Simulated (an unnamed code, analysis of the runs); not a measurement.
# Scatterers in a linear Cu chain, part 4 of 5

Aim: how strongly do single defects scatter electrons in this chain?

unnamed code; DFT PBE, plane waves, PAW; relaxation of a chain's period (the session's first sound run).

So far, conductance of the junction (G₀): step 5 (the open system, spin collinear) 0.986.

## (7) Relaxing the junction, spin none

This step: DFT PBE, plane waves, PAW; relaxation of a junction in a chain, ends held (unnamed code).

System of this step: linear Cu chain, two Cu replaced by Cd, 2 periods apart. The cell holds 13 atoms: 11 Cu and 2 Cd. Cell: a = 7.500 Å, b = 7.500 Å, c = 30.365 Å, α = 90.0°, β = 90.0°, γ = 90.0°. Regions: held atoms, 8 atoms (8 Cu); free atoms, 5 atoms (3 Cu and 2 Cd). Vacuum lies along a and b. The structure's axis is c.

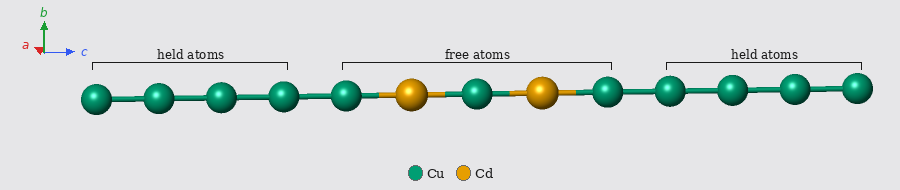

The cell of this step (copper teal, cadmium orange).

5 atoms at the defect are free to relax, while 8 stay where the perfect chain has them, so that the ends still repeat as a lead.

The input, input.yaml:

```yaml
crystal:
  lattice:
    - [7.5, 0.0, 0.0]
    - [0.0, 7.5, 0.0]
    - [0.0, 0.0, 30.3649504612]
  atoms:
    - { symbol: Cu, position: [0.5, 0.5, 0.0] }
    - { symbol: Cu, position: [0.5, 0.5, 0.075828698] }
    - { symbol: Cu, position: [0.5, 0.5, 0.151657396] }
    - { symbol: Cu, position: [0.5, 0.5, 0.227486093] }
    - { symbol: Cu, position: [0.5, 0.5, 0.303314791] }
    - { symbol: Cd, position: [0.5, 0.5, 0.382700221] }
    - { symbol: Cu, position: [0.5, 0.5, 0.462085651] }
    - { symbol: Cd, position: [0.5, 0.5, 0.541471081] }
    - { symbol: Cu, position: [0.5, 0.5, 0.620856511] }
    - { symbol: Cu, position: [0.5, 0.5, 0.696685209] }
    - { symbol: Cu, position: [0.5, 0.5, 0.772513907] }
    - { symbol: Cu, position: [0.5, 0.5, 0.848342604] }
    - { symbol: Cu, position: [0.5, 0.5, 0.924171302] }
kpoints:
  mp_grid: { grid: [1, 1, 2] }
scf:
  occupations: { method: fermi_dirac, width: 0.05 }
hamiltonian:
  xc: pbe
relax:
  constraints: [{ sites: [0, 1, 2, 3, 9, 10, 11, 12] }]
  f_tol: 0.03
  max_steps: 40
```

Started as:

```sh
dft run input.yaml --threads 4 --pin off --max-ram 8192MiB --backend cpu --events-out ev --progress --plain --runs-dir out
```

Numbers of over 12 decimals in the logs are rounded to 6 here.

The program printed:

```text
[...]
Crystal: 13 atoms, lattice volume = 1708.028 Å³
Basis set: ecut = 420 eV, 33429 PW (Γ), exchange–correlation on 108×108×432 points (8 copies of the dense FFT grid, shifted against one another)
Bands: 150, of which v1, the nominal top of the filled ones, is band 125 counted from 1 (124 counted from 0)
Symmetry: 16 space group operations
[...]
k-points: 2
[...]
SCF iter   1: F=—  HF=-89363.526367 eV  |F-HF|=—  |Δ(HF+E_count)|=         —  Δρ=4.93e-3  dr2=1.28e0  ethr=1.77e-3  ⟨swp⟩=8.5  Hψ=1367  notcnv=0
[...]
SCF iter  11: F=-89363.502140 eV  HF=-89363.502154 eV  |F-HF|=1.42e-5  |Δ(HF+E_count)|=   2.11e-7  Δρ=2.91e-5  dr2=1.76e-5  ethr=9.04e-9  ⟨swp⟩=3.0  Hψ=963  notcnv=0
SCF 1 converged in 11 iterations: F = -89363.502140 eV  dr2 = 1.76e-5
[...]
relax step   1: F+E_penalty+E_count = -89363.50214016 eV  Δ(F+E_penalty+E_count) = +0.000e0 eV  max|allowed force component| = 5.263e-1 eV/Å  Δτ_max = 0.0000 Å  (11 SCF iters, dr2 threshold 2.25e-5 eV, accepted)
[...]
SCF iter   7: F=-89363.534784 eV  HF=-89363.534793 eV  |F-HF|=9.09e-6  |Δ(HF+E_count)|=   2.09e-6  Δρ=2.27e-5  dr2=1.09e-5  ethr=6.95e-9  ⟨swp⟩=3.5  Hψ=773  notcnv=0
SCF 2 converged in 7 iterations: F = -89363.534784 eV  dr2 = 1.09e-5
relax step   2: F+E_penalty+E_count = -89363.53478413 eV  Δ(F+E_penalty+E_count) = -3.264e-2 eV  max|allowed force component| = 2.764e-1 eV/Å  Δτ_max = 0.0345 Å  (7 SCF iters, dr2 threshold 1.73e-5 eV, accepted)
SCF iter   1: F=—  HF=-89363.543984 eV  |F-HF|=—  |Δ(HF+E_count)|=         —  Δρ=4.24e-4  dr2=2.41e-3  ethr=8.95e-6  ⟨swp⟩=4.5  Hψ=800  notcnv=0  defer=37
[...]
SCF iter   8: F=-89363.543099 eV  HF=-89363.543100 eV  |F-HF|=1.57e-6  |Δ(HF+E_count)|=   6.96e-7  Δρ=1.02e-5  dr2=2.05e-6  ethr=1.92e-9  ⟨swp⟩=4.0  Hψ=762  notcnv=0
SCF 3 converged in 8 iterations: F = -89363.543099 eV  dr2 = 2.05e-6
relax step   3: F+E_penalty+E_count = -89363.54309890 eV  Δ(F+E_penalty+E_count) = -8.315e-3 eV  max|allowed force component| = 1.244e-2 eV/Å  Δτ_max = 0.0302 Å  (8 SCF iters, dr2 threshold 4.77e-6 eV, accepted)
[...]
SCF iter   7: F=-89363.543101 eV  HF=-89363.543101 eV  |F-HF|=2.92e-8  |Δ(HF+E_count)|=   1.15e-9  Δρ=1.37e-6  dr2=3.58e-8  ethr=4.02e-11  ⟨swp⟩=4.0  Hψ=837  notcnv=0
SCF 4 converged in 7 iterations: F = -89363.543101 eV  dr2 = 3.58e-8
relax step   4: F+E_penalty+E_count = -89363.54310069 eV  Δ(F+E_penalty+E_count) = -1.790e-6 eV  max|allowed force component| = 1.250e-2 eV/Å  Δτ_max = 0.0000 Å  (7 SCF iters, accepted)
SCF converged after 7 iterations
Free energy (F): -89363.543101 eV
[...]
Internal energy: -89363.429869 eV  (E = F + TS)
E sigma→0 (E₀):  -89363.486485 eV
Entropy (-TS):   -0.113231 eV (-8.710 meV/atom)
Fermi energy:    -2.736152 eV
[...]
--- Forces (eV/Å), atoms counted from 1 ---
  atom   1  Cu     0.00000000     0.00000000    -0.00699365
  atom   2  Cu     0.00000000     0.00000000     0.00163183
  atom   3  Cu     0.00000000     0.00000000    -0.03677683
  atom   4  Cu    -0.00000000    -0.00000000    -0.42515637
  atom   5  Cu    -0.00000000     0.00000000     0.01249925
  atom   6  Cd     0.00000000     0.00000000     0.00395015
  atom   7  Cu    -0.00000000     0.00000000     0.00000000
  atom   8  Cd     0.00000000     0.00000000    -0.00395015
  atom   9  Cu     0.00000000     0.00000000    -0.01249925
  atom  10  Cu    -0.00000000    -0.00000000     0.42515637
  atom  11  Cu     0.00000000    -0.00000000     0.03677683
  atom  12  Cu     0.00000000     0.00000000    -0.00163183
  atom  13  Cu     0.00000000     0.00000000     0.00699365
  max |Σ_I F_I| component: 6.25e-17 eV/Å
--- Relaxed structure (4 steps of the walk, 4 accepted, 0 SCFs on fresh bases) ---
  F+E_penalty+E_count = -89363.54310069 eV   max|allowed force component| = 1.250e-2 eV/Å
  atoms:
    - { symbol: Cu, position: [0.5, 0.5, 7.692307795011016e-11] }
    - { symbol: Cu, position: [0.5, 0.5, 0.075829] }
    - { symbol: Cu, position: [0.5, 0.5, 0.151657] }
    - { symbol: Cu, position: [0.5, 0.5, 0.227486] }
    - { symbol: Cu, position: [0.5, 0.5, 0.301184] }
    - { symbol: Cd, position: [0.5, 0.5, 0.381298] }
    - { symbol: Cu, position: [0.5, 0.5, 0.462086] }
    - { symbol: Cd, position: [0.5, 0.5, 0.542874] }
    - { symbol: Cu, position: [0.5, 0.5, 0.622987] }
    - { symbol: Cu, position: [0.5, 0.5, 0.696685] }
    - { symbol: Cu, position: [0.5, 0.5, 0.772514] }
    - { symbol: Cu, position: [0.5, 0.5, 0.848343] }
    - { symbol: Cu, position: [0.5, 0.5, 0.924171] }
```

Elapsed: 16 s, on 4 threads of Intel Xeon 6975P-C (Granite Rapids), shared host; peak memory 2.6 GiB; 61 s of CPU time.

Relaxation path:

```tsv
step	energy less that of the first step (eV)	largest force component (eV/Å)
1	0.0000	0.5263
2	-0.0326	0.2764
3	-0.0410	0.0124
4	-0.0410	0.0125
```

Forces are held to the 16 operations that the run works with; a distortion that breaks them can't arise in this run.

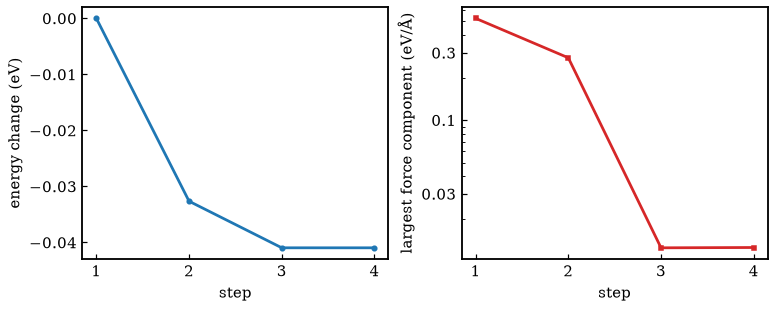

Energy and largest force along the relaxation.

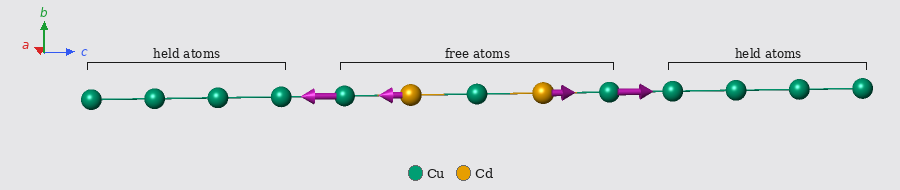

Displacements in the relaxation, exaggerated; the longest in the cell stands for 0.06 Å.

The atoms that moved most (Å):

```tsv
atom	dx	dy	dz	length
Cu9	0.000	0.000	0.065	0.065
Cu5	0.000	0.000	-0.065	0.065
Cd8	0.000	0.000	0.043	0.043
Cd6	0.000	0.000	-0.043	0.043
```

This step gave:

- energy at zero smearing: -89363.4865 eV

The largest force component on a free atom ends at 0.012 eV/Å, under the limit of 0.03. The first Cd ends nearest to Cu at 2.43 Å and Cu at 2.45 Å.

## (8) Transmission between the leads, spin none

This step: DFT PBE, plane waves, PAW; transmission of a junction in a chain (unnamed code).

The transmission is computed for this geometry, without spin, unlike the transmission run before.

The input, input.yaml:

```yaml
crystal:
  lattice:
    - [7.5, 0.0, 0.0]
    - [0.0, 7.5, 0.0]
    - [0.0, 0.0, 30.3649504612]
  atoms:
    - { symbol: Cu, position: [0.5, 0.5, 1.0e-10] }
    - { symbol: Cu, position: [0.5, 0.5, 0.0758286981] }
    - { symbol: Cu, position: [0.5, 0.5, 0.1516573956] }
    - { symbol: Cu, position: [0.5, 0.5, 0.2274860931] }
    - { symbol: Cu, position: [0.5, 0.5, 0.3011840775] }
    - { symbol: Cd, position: [0.5, 0.5, 0.3812975234] }
    - { symbol: Cu, position: [0.5, 0.5, 0.4620856511] }
    - { symbol: Cd, position: [0.5, 0.5, 0.5428737787] }
    - { symbol: Cu, position: [0.5, 0.5, 0.6229872247] }
    - { symbol: Cu, position: [0.5, 0.5, 0.6966852091] }
    - { symbol: Cu, position: [0.5, 0.5, 0.7725139066] }
    - { symbol: Cu, position: [0.5, 0.5, 0.8483426041] }
    - { symbol: Cu, position: [0.5, 0.5, 0.9241713021] }
kpoints:
  mp_grid: { grid: [1, 1, 4] }
scf:
  occupations: { method: fermi_dirac, width: 0.05 }
hamiltonian:
  xc: pbe
output:
  transmission:
    e_range: [-2, 2]
    de: 0.035
    kmesh: [1, 1]
    reduced_basis: true
    leads: [[12, 0]]
  dos: { projected: true, e_range: [-4, 3] }
  write_potential: true
  write_density: true
  volumetric_format: npy
```

The program printed:

```text
[...]
Crystal: 13 atoms, lattice volume = 1708.028 Å³
Basis set: ecut = 420 eV, 33429 PW (Γ)
Bands: 150, of which v1, the nominal top of the filled ones, is band 125 counted from 1 (124 counted from 0)
Symmetry: 16 space group operations
[...]
k-points: 3 of 4
[...]
SCF iter   1: F=—  HF=-89363.550406 eV  |F-HF|=—  |Δ(HF+E_count)|=         —  Δρ=3.82e-3  dr2=8.91e-1  ethr=1.77e-3  ⟨swp⟩=8.0  Hψ=1995  notcnv=0  defer=6
[...]
SCF iter  16: F=-89363.554633 eV  HF=-89363.554633 eV  |F-HF|=1.54e-9  |Δ(HF+E_count)|=   2.95e-8  Δρ=1.48e-6  dr2=3.56e-8  ethr=4.02e-11  ⟨swp⟩=13.7  Hψ=1546  notcnv=0
SCF 1 converged in 16 iterations: F = -89363.554633 eV  dr2 = 3.56e-8
[...]
transmission: 38 of 228 steps passed
transmission: 76 of 228 steps passed
[...]
transmission: 228 of 228 steps passed
[...]
SCF converged after 16 iterations
Free energy (F): -89363.554633 eV
[...]
Internal energy: -89363.438571 eV  (E = F + TS)
E sigma→0 (E₀):  -89363.496602 eV
Entropy (-TS):   -0.116063 eV (-8.928 meV/atom)
Fermi energy:    -2.800343 eV
[...]
--- Band table (eV) ---
  k-point 0: bands = [... 121 lower, -2.9644, -2.9187, -2.9187, -2.6711, -2.6639, -1.3232, -1.2135, -0.6453, ... 21 higher]
  k-point 1: bands = [... 121 lower, -2.9644, -2.9191, -2.9191, -2.9027, -2.3778, -1.6704, -0.8572, -0.6451, ... 21 higher]
  k-point 2: bands = [... 121 lower, -3.0421, -2.9644, -2.9196, -2.9196, -2.0454, -2.0379, -0.6450, -0.6450, ... 21 higher]
--- Transmission ---
  basis      : 497 plane waves across, 38 finite elements along
  points     : 1, standing for a mesh of 1 x 1
[...]
filled         : 45.3 meV over the level at which it is neutral
    channels       : 1.000000e0 a spin
[...]
junction   : crystal 0 to crystal 0, -0.45 to 27.61 Å
    transmission   : 9.971007e-1 a spin
    error estimate : 4.581198e-5 a spin from the reduction of the transverse basis, at the most 8.641290e-4 at -0.775000 eV
    conductance    : 1.3734e14 S/m² at 300 K (1.3930e14 on every other energy)
[...]
resistance     : 6.2185e-4 Ω µm² beyond half of each lead's own
```

The job ended after 33 s (4 threads; peak memory 3.5 GiB).

This step gave:

- energy at zero smearing: -89363.4966 eV
- transmission at the energy nearest the Fermi level, one spin: 0.9971
- step of the lead's Hamiltonian: 7.9 meV
- conductance of the junction: 0.9971 G₀

The transmission, one spin by energy, zero at the Fermi level:

```tsv
energy (eV)	transmission, one spin
-2.000	0.929
-1.790	0.905
-1.615	0.991
-1.475	2.46
-1.405	1.07
-1.195	0.0102
-0.985	0.965
-0.810	0.953
-0.600	0.989
-0.390	0.995
-0.215	0.997
-0.005	0.997
0.205	1.000
0.415	1.000
0.590	1
0.800	1.000
1.010	0.996
1.185	0.989
1.395	0.973
1.605	0.945
1.815	0.904
```

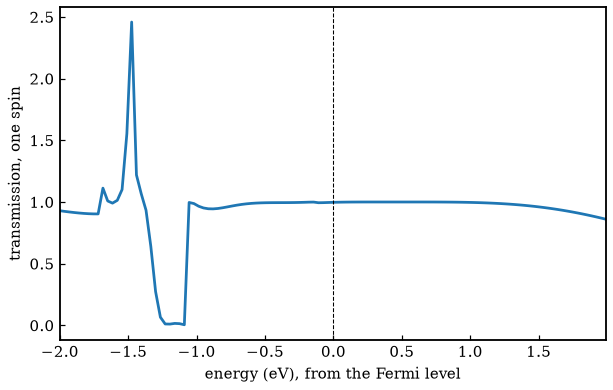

Transmission, one spin against energy.

The open channels of the lead, one spin by energy, zero at the Fermi level:

```tsv
energy (eV)	open channels of the lead, one spin
-2.000	1
-1.510	3
-0.985	4
-0.495	6
-0.005	1
0.485	1
1.010	1
1.500	1
```

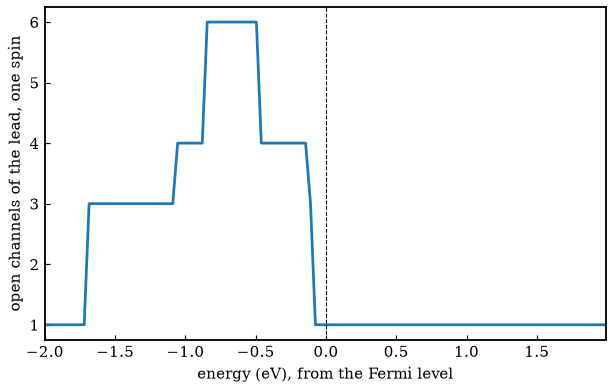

Open channels of the lead, one spin, plotted against energy.

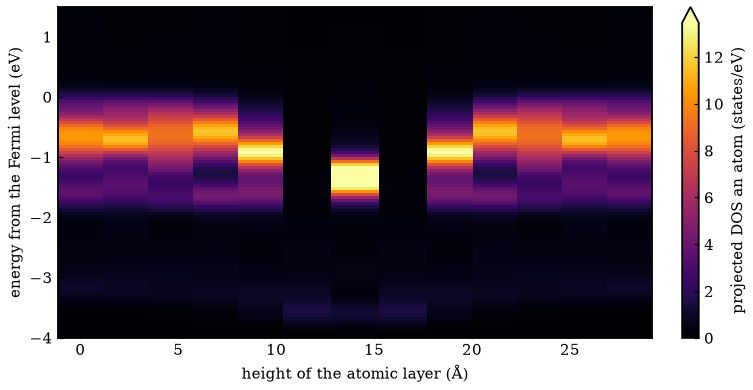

Projected DOS an atom over height of the atomic layer and energy from the Fermi level. Layers: Cu Cu Cu Cu Cu Cd Cu Cd Cu Cu Cu Cu Cu (hydrogen named only where alone); broadened by a Gaussian of 0.15 eV, since few k-points sample the long cell.

The conductance is 0.997 G₀, with 1 channel a spin open in the lead. The lead's Hamiltonian steps by 7.9 meV, which the program lets pass, though it counts in the error estimate.

## (9) Conductance and thermopower from T(E)

This step: Landauer integrals over the computed T(E), interpolated linearly between its energies (analysis of the runs above).

This step gave:

```
conductance at 300 K, interpolated from T(E) : 0.9971 G₀
thermopower at 300 K                         : -0.1699 μV/K
Lorenz number over L0                        : 0.9995
```

T(E) held rigid; rough near sharp steps of T(E). Conductance at 300 K against shift of the leads' level:

```tsv
shift of the leads' level (eV)	conductance at 300 K (G₀)
-1.50	1.60
-1.25	0.122
-1.00	0.914
-0.75	0.965
-0.50	0.993
-0.25	0.997
0.00	0.997
0.25	1.000
0.50	1.000
0.75	1.000
1.00	0.996
1.25	0.985
1.50	0.960
```

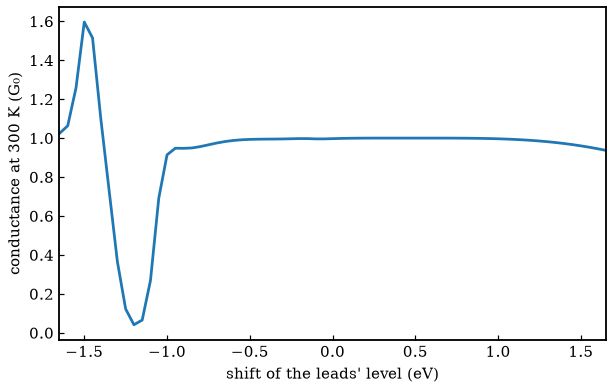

Conductance at 300 K against shift of the leads' level.

T(E) held rigid; rough near sharp steps of T(E). The thermopower at 300 K by shift of the leads' level:

```tsv
shift of the leads' level (eV)	thermopower at 300 K (μV/K)
-1.50	-15.3
-1.25	189
-1.00	-18.3
-0.75	-1.40
-0.50	-0.221
-0.25	-0.141
0.00	-0.170
0.25	-0.0120
0.50	-0.00102
0.75	0.0326
1.00	0.190
1.25	0.516
1.50	1.01
```

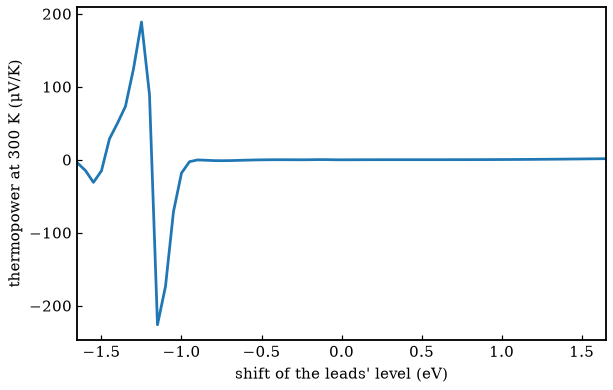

Thermopower at 300 K, plotted against shift of the leads' level.

The two levels move by half the bias each and T(E) is held rigid. Table of current from the zero-bias T(E) by bias:

```tsv
bias (V)	current from the zero-bias T(E) (μA)
0.000	0
0.100	7.73
0.200	15.5
0.300	23.2
0.400	30.9
0.500	38.7
0.600	46.4
0.700	54.1
0.800	61.8
0.900	69.6
1.000	77.3
1.100	85.0
1.200	92.7
1.300	100
1.400	108
1.500	116
1.600	123
1.700	131
1.800	138
1.900	146
2.000	153
```

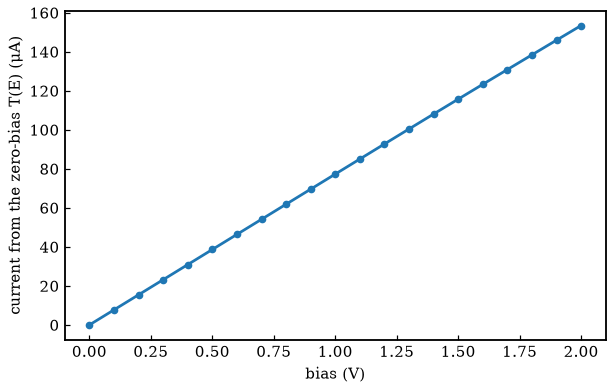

Current from the zero-bias T(E) against bias.

The thermopower is -0.170 μV/K. The Lorenz ratio is 1.00, where the Wiedemann-Franz law gives 1. Moving the level by up to 0.1 eV either way gives -0.17 to 0.11 μV/K.

(Continued in part 5 of 5.)

[Logs are printed without paths, hosts, clocks, repeated set-up lines and the standing remarks that a program may print on its own settings, such as how far it seeks lower states.]

[Hosts, paths, dates, database ids (printed as entryN), source tags and the programs' standing remarks are cut or masked in the printed files.]
